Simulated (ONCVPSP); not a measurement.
**Pseudopotential generation for At**

- system: astatine (At, Z = 85), core [Xe] 4f14, reference valence 5d10 6s1 6p6, valence charge 17.
- method: ONCV potential, PBE, scalar-relativistic, made with ONCVPSP 4.0.1

The input:
```
# ATOM AND REFERENCE CONFIGURATION
# atsym  z   nc   nv     iexc    psfile
  At 85.00   12    3        4      upf
#
#   n    l    f
    1    0    2.00
    2    0    2.00
    2    1    6.00
    3    0    2.00
    3    1    6.00
    3    2   10.00
    4    0    2.00
    4    1    6.00
    4    2   10.00
    4    3   14.00
    5    0    2.00
    5    1    6.00
    5    2   10.00
    6    0    1.00
    6    1    6.00
#
# PSEUDOPOTENTIAL AND OPTIMIZATION
# lmax
    2
#
#   l,   rc,      ep,       ncon, nbas, qcut
    0    1.35    0.00    4    7    5.20
    1    2.00    0.00    3    6    4.40
    2    1.10    0.00    5    8    9.90
#
# LOCAL POTENTIAL
# lloc, lpopt,  rc(5),   dvloc0
    4    5    0.95    0.00
#
# VANDERBILT-KLEINMAN-BYLANDER PROJECTORs
# l, nproj, debl
    0    2    1.80
    1    1    1.80
    2    2    1.80
#
# MODEL CORE CHARGE
# icmod, fcfact, rcfact
    3    2.25    1.40
#
# LOG DERIVATIVE ANALYSIS
# epsh1, epsh2, depsh
   -3.00    5.00    0.02
#
# OUTPUT GRID
# rlmax, drl
    6.00    0.01
#
# TEST CONFIGURATIONS
# ncnf
    4
# nvcnf
#   n    l    f
    3
    5    2   10.00
    6    0    2.00
    6    1    5.00
#
    3
    5    2   10.00
    6    0    2.00
    6    1    4.00
#
    3
    5    2   10.00
    6    0    2.00
    6    1    3.00
#
    3
    5    2    9.00
    6    0    2.00
    6    1    5.00
#
```

Hardware: 1 CPU thread, shared host.

Launched with:
```bash
oncvpsp.x < At.dat > At.out
```

The program's output (extracts):
```
ONCVPSP  (Optimized Norm-Conservinng Vanderbilt PSeudopotential)
scalar-relativistic version 4.0.1

#   n    l    f        energy (Ha)
    1    0    2.00    -3.5259716E+03
    2    0    2.00    -6.3926231E+02
    2    1    6.00    -5.4349167E+02
    3    0    2.00    -1.5602013E+02
    3    1    6.00    -1.2886021E+02
    3    2   10.00    -1.0248232E+02
    4    0    2.00    -3.6796291E+01
    4    1    6.00    -2.7905087E+01
    4    2   10.00    -1.8022015E+01
    4    3   14.00    -7.2104696E+00
    5    0    2.00    -6.9167413E+00
    5    1    6.00    -4.3545673E+00
    5    2   10.00    -1.5128472E+00
    6    0    1.00    -7.4653668E-01
    6    1    6.00    -2.6788916E-01

Reference configufation results
  iterations    23
  all-electron total energy (Ha)   -2.28674527D+04

Begin loop to  construct optimized pseudo wave functions
and semi-local pseudopoentials for all angular momenta

   Wellstate for l =  0  n =  7
     eigenvalue =   1.0535
     asymptotic potential =   1.5535
     half-point radius =  2.9446

Calculating optimized projector #   1

 for l=   0

    Fraction of norm inside rc  0.152346
    Optimizing pswf for qcut=   5.20 a_B^-1,  ecut=  13.50 Ha

optimize: ERROR ps0norm > uunorm, code will stop
```

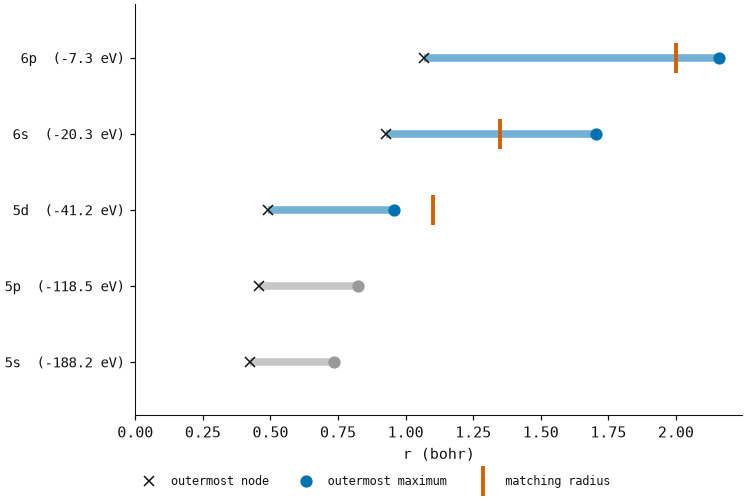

Fig. 1: Outer shells of the all-electron reference atom: each bar runs from the outermost node (or the nucleus) to the outermost maximum of u(r); the tick is the radius chosen for the pseudo-wave. Shells without a tick have no pseudo-wave of their own. Levels, nodes and maxima are from ld1.x, scalar-relativistic.

- Radii against the shells: 5d: 1.10 bohr, outside the maximum; 6s: 1.35 bohr, between node and maximum; 6p: 2.00 bohr, between node and maximum.

Outcome:

- outcome: ended with an error

What went wrong:

The generator stopped with the message “optimize: ERROR ps0norm > uunorm, code will stop”. In words: the continuity conditions at rc already need more norm inside rc than the all-electron wave has, so norm conservation cannot be met. It was at work on the s channel when it stopped.

Run time: the ONCVPSP run behind this lasted 0.26 s of wall time on one thread (processor not recorded).
